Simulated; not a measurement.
# Calculations on BH₂BrF₂

### Relaxation

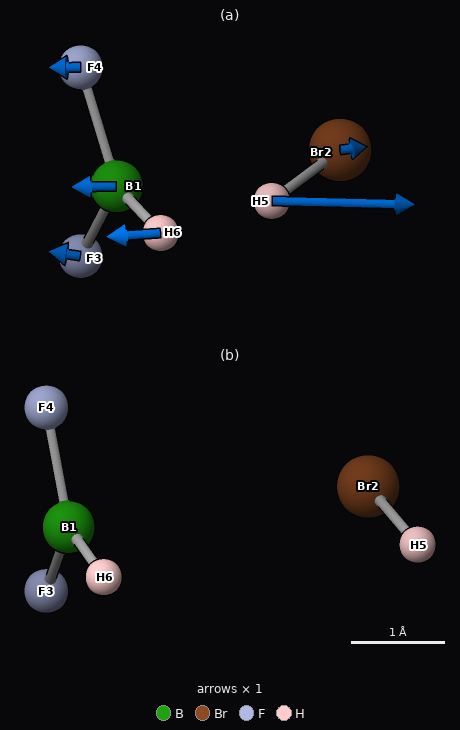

The structure of BH2BrF2 (started from a transition state, displaced along its imaginary mode) before (top) and after (bottom) a relaxation, at one scale. The blue arrows give the displacements, at their true length.

Style: ball-and-stick. Shown at a tilt.

Level of theory: RKS PBE0-D4/def2-TZVP. Settings: force threshold 0.005 eV/Å; at most 200 steps.

What changed between the two?

Answer. H5 moves most after the best rigid fit: 1.58 Å. Largest moves by element: H 1.58 Å, B 0.52 Å, F 0.38 Å, Br 0.31 Å. Among the contacts that change: B1–H5 1.703 → 3.787 Å, B1–Br2 2.548 → 3.363 Å, Br2–H5 1.371 → 1.421 Å, B1–H6 1.155 → 1.192 Å. The energy falls by 18.3 kcal/mol in 18 accepted moves (21 points after the start). Largest force component: 2.1 eV/Å at the start, 0.0042 eV/Å at the end. The line search rejected the trial steps at points 13, 15, 20 of the run, counted from 0. The run took roughly 2.3 core-minutes on a shared host.

### Relaxation

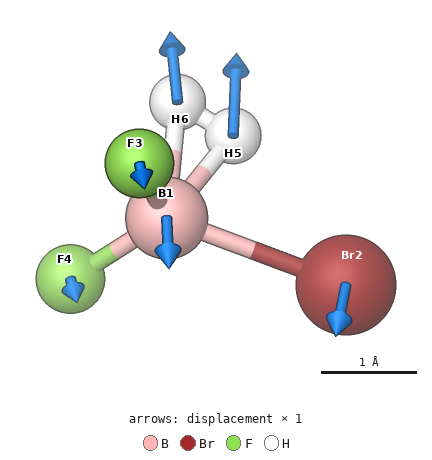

A relaxation of BH₂BrF₂ (started from a transition state, displaced along its imaginary mode). The starting structure is drawn; blue arrows show the displacements, at their true length. The two geometries are superimposed by the best rigid fit.

The picture is a ball-and-stick view, seen at a tilt.

The calculation used RKS PBE0-D4/def2-TZVP.

The input:
```yaml
crystal:
  periodic: [false, false, false]
  atoms:
    - {symbol: B, position_ang: [-0.285984, -0.274397, 0.050964]}
    - {symbol: Br, position_ang: [-0.866807, 1.456221, -0.846733]}
    - {symbol: F, position_ang: [-0.161783, -1.375979, -0.725190]}
    - {symbol: F, position_ang: [-0.658990, -0.473884, 1.336405]}
    - {symbol: H, position_ang: [0.817722, 0.588398, -0.060474]}
    - {symbol: H, position_ang: [1.155842, 0.079741, 0.245128]}
basis:
  gaussian: {orbitals: def2-TZVP}
hamiltonian: {xc: pbe0, dispersion: d4}
relax: {f_tol: 0.005, max_steps: 200}
```

> What did the optimiser do to the structure, and how much energy did it gain?

The largest move after the best rigid fit is that of H5, 1.07 Å. Largest moves by element: H 1.07 Å, Br 0.70 Å, B 0.65 Å, F 0.32 Å. Near-neighbour distances that change, for instance: B1–H5 1.405 → 3.006 Å, B1–H6 1.497 → 3.030 Å, Br2–H5 2.052 → 3.553 Å, B1–Br2 2.034 → 1.904 Å. Bonds break, among them: B1–H5 (1.41 → 3.01 Å). Among the angles between lasting bonds that change: Br2–B1–F3 117.8° → 120.4°, F3–B1–F4 116.8° → 119.3°. The energy falls by 28.3 kcal/mol in 14 accepted moves (15 points after the start). The largest force component goes from 3.3 to 0.0046 eV/Å. The line search rejected the trial step at point 10 of the run, counted from 0.

### Reaction

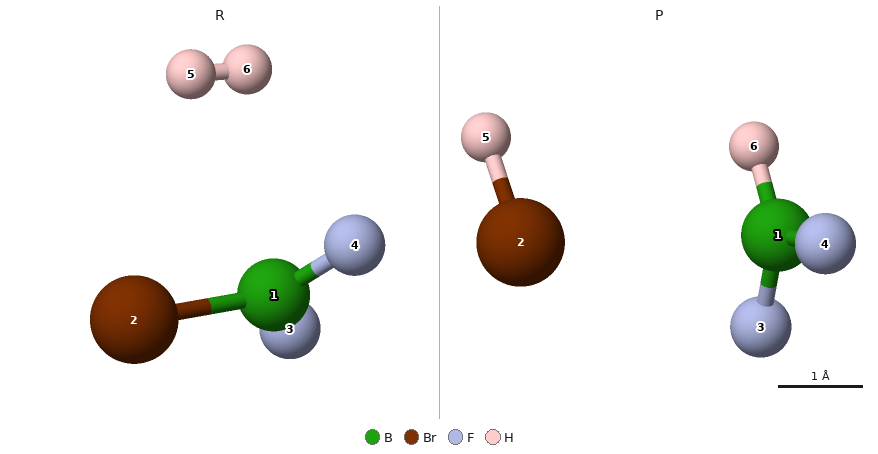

Reactant (R) and product (P) of one elementary step of BH2BrF2. A ball-and-stick model, seen at a tilt.

Stationary points at PBE0-D4/def2-TZVP, single-point energies with CCSD(T)/CBS, PBE-D4, BHLYP-D4, B3LYP-D4 (def2-TZVPP where no basis is named). The energies are electronic, without zero-point or thermal terms, and both ends are the relaxed geometries reached downhill from the saddle, with any fragments still in contact. CCSD(T)/CBS stands for a frozen-core estimate: MP2 correlation extrapolated from def2-TZVPP and def2-QZVPP, CCSD(T) minus MP2 from the smaller set.

R:
```xyz
6

B    -0.9113   -0.3799   -0.0538
Br   -1.5679    1.1933   -0.9009
F    -0.4458   -1.3719   -0.7697
F    -0.9337   -0.4877    1.2505
H     1.8310    0.8438    0.0728
H     2.0277    0.2024    0.4012
```

P:
```xyz
6

B     0.0375   -1.0538    0.4702
Br   -0.6644    1.8935   -0.9894
F    -0.3501   -1.7354   -0.5850
F    -0.8367   -0.8529    1.4312
H     0.6519    2.4220   -0.9020
H     1.1618   -0.6734    0.5751
```

Predict the saddle point between them and the barrier.

Counted by bonded pieces, R holds BBrF₂ + H₂ and P holds BHF₂ + HBr. From R over the saddle to P, bonds form: B1–H6 (3.03 → 1.32 → 1.19 Å), Br2–H5 (3.55 → 1.71 → 1.42 Å). Bonds break: B1–Br2 (1.90 → 2.29 → 3.36 Å), H5–H6 (0.75 → 1.04 → 3.47 Å). The saddle has one imaginary mode, 893i cm⁻¹. The end P keeps a soft imaginary mode of 54i cm⁻¹, so it isn't quite a minimum. With CCSD(T)/CBS the barrier is 1.70 eV from R and 1.32 eV from P, and P lies 0.39 eV above R.

```csv
level,barrier from R (eV),barrier from P (eV),P less R (eV)
CCSD(T)/CBS,1.70,1.32,0.39
PBE-D4,1.28,0.85,0.44
BHLYP-D4,1.75,1.44,0.32
B3LYP-D4,1.58,1.23,0.36
```

Against CCSD(T)/CBS, BHLYP-D4 comes closest on the barrier from R (+0.05 eV) and PBE-D4 misses most (−0.42 eV).

Saddle geometry:

```xyz
6

B    -0.1081   -0.4234    0.1592
Br   -0.7611    1.5261   -0.8517
F    -0.1992   -1.3961   -0.7295
F    -0.6987   -0.4909    1.3386
H     0.6321    0.7847   -0.1908
H     1.1351   -0.0003    0.2743
```

The saddle point in the same view, with dashed sticks for the bonds that form or break:

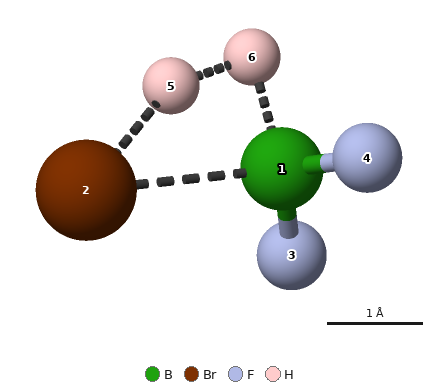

Limits of the set-up: the start holds two separate molecules, 3.0 Å apart at their closest, whose relative position is a soft coordinate.
